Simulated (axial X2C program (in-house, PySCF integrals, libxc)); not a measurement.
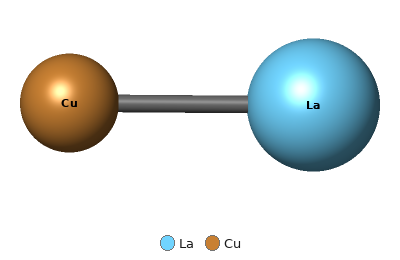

Fig. 1: The molecule at the reference distance of 2.785 Å.

# LaCu: relativistic diatomic calculation

- system: LaCu. The reference is closed-shell LaCu; the roots are vertical excitation energies. The distance is the PBE0 minimum at charge 0.
- method: EOM-EE-CCSD, two-component X2C with atomic mean-field Coulomb and Gaunt terms, La dyall-cv3z, Cu dyall-acv3z (cores contracted) (axial X2C program (in-house, PySCF integrals, libxc))

### Input
```
{"zs": [57, 29], "q": 0, "bas": ["dyall-cv3z", "dyall-acv3z"], "r0": 2.92, "eom": "ee", "thr": -1.0, "nmax": 88}
```

The line is the task of a batch: nuclear charges, charge, bases, a first guess of the distance and further settings. This report covers the levels named above. The log is that of the reference distance 2.785 Å.

The run was one of a batch that the task file lists, launched with:
```bash
python <driver script> task.json out
```

### The program's output
```
two-component X2C + atomic mean field  HF
basis functions 274  fitting functions 1378  grid points 5805
iter        total energy     max residual
   1     -10138.552305515     5.08e-01
   2     -10138.592457820     3.14e-02
   3     -10138.583801049     4.90e-02
   4     -10138.603364801     2.02e-03
   5     -10138.603740082     1.13e-03
   6     -10138.603877312     7.29e-04
   7     -10138.603929838     2.21e-04
   8     -10138.603943190     1.56e-04
   9     -10138.603948756     1.42e-04
  10     -10138.603953939     1.32e-04
  11     -10138.603962316     1.18e-04
  12     -10138.603976138     9.72e-05
  13     -10138.603997405     6.94e-05
  14     -10138.604013745     3.57e-05
  15     -10138.604017706     1.54e-05
  16     -10138.604018412     9.57e-06
  17     -10138.604018475     6.33e-06
  18     -10138.604018487     4.53e-06
  19     -10138.604018494     2.98e-06
  20     -10138.604018498     1.37e-06
  21     -10138.604018499     5.73e-07
converged
one-electron -14498.03567834  Coulomb 4320.47134107  exact exchange -269.01507115  xc functional 0.00000000  nuclear repulsion 314.08615068  atomic mean-field constant -6.11076076
correlated 14  virtual 392  natural virtual 88  E(MP2) -0.626142563  MP2 remainder -0.129458041
iter   CCSD correlation   residual
   1     -0.395996530   3.31e-01
   2     -0.432273782   2.56e-01
   3     -0.442542396   9.01e-02
   4     -0.442271375   5.42e-02
   5     -0.442197257   3.21e-02
   6     -0.443520934   2.17e-02
   7     -0.443833446   1.35e-02
   8     -0.443531569   8.50e-03
   9     -0.443724027   4.93e-03
  10     -0.443807844   3.58e-03
  11     -0.443630579   2.51e-03
  12     -0.443728398   1.95e-03
  13     -0.443740273   1.40e-03
  14     -0.443727214   1.05e-03
  15     -0.443727129   7.44e-04
  16     -0.443735062   4.65e-04
  17     -0.443735874   3.24e-04
  18     -0.443736696   2.29e-04
  19     -0.443738335   1.67e-04
  20     -0.443738177   1.29e-04
  21     -0.443740856   9.11e-05
  22     -0.443740925   6.76e-05
  23     -0.443740815   5.22e-05
  24     -0.443741992   3.80e-05
  25     -0.443742043   2.91e-05
  26     -0.443741780   2.39e-05
  27     -0.443742061   1.94e-05
  28     -0.443742130   1.53e-05
  29     -0.443741769   1.21e-05
  30     -0.443741925   9.22e-06
  31     -0.443742071   7.21e-06
  32     -0.443741966   5.19e-06
  33     -0.443742021   3.81e-06
  34     -0.443742114   2.99e-06
  35     -0.443742112   2.32e-06
(T) -0.01853700360466691  T1 0.0667  D1 0.1255  max T2 0.161
EOM-EE-CCSD roots
2*Omega      energy/Eh   energy/eV  one-particle weight
    0       0.02133406      0.5805      0.964
    0       0.02647300      0.7204      0.950
    0       0.03325727      0.9050      0.952
    0       0.04081107      1.1105      0.817
    0       0.04912685      1.3368      0.905  not converged
    2       0.01076206      0.2929      0.970
    2       0.02288755      0.6228      0.951
    2       0.03336326      0.9079      0.951
    2       0.03745894      1.0193      0.850
    4       0.01249503      0.3400      0.969
    4       0.03245284      0.8831      0.815
    4       0.03416740      0.9297      0.831
    6       0.01488867      0.4051      0.969
```

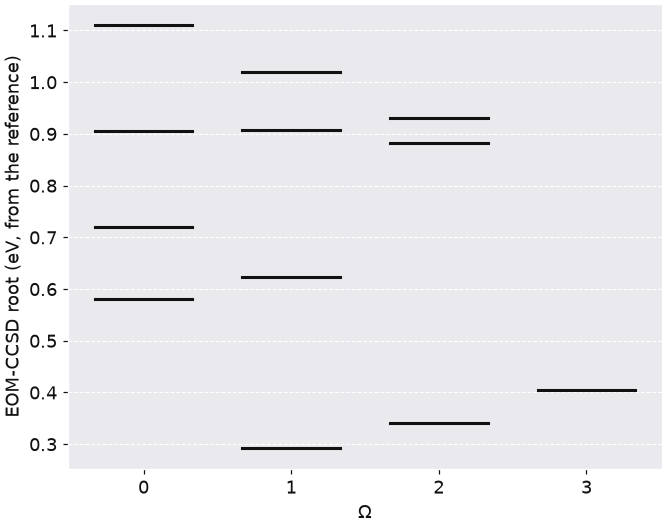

Fig. 2: EOM-CCSD roots by Ω at 2.79 Å. The lowest has Ω = 1 and lies at 0.293 eV, with one-particle weight 0.97.

### Results in brief

| quantity | value |
| --- | --- |
| outcome | converged |
| HF energy of the reference LaCu | −10138.60402 hartree |
| MP2 energy of the reference LaCu | −10139.23016 hartree |
| CCSD energy of the reference LaCu (with the MP2 share of the virtual spinors left out of the coupled-cluster step) | −10139.17722 hartree |
| CCSD(T) energy of the reference LaCu | −10139.19576 hartree |
| T1 diagnostic (spinor form; for a closed shell √2 times the usual value) | 0.067 |
| hardware | 1 thread of Arm Neoverse N1, 98 GiB of memory available, shared host |
| wall time | 2.5 min |
| peak memory | 0.91 GiB |

### Notes

Caveats: some roots did not converge.
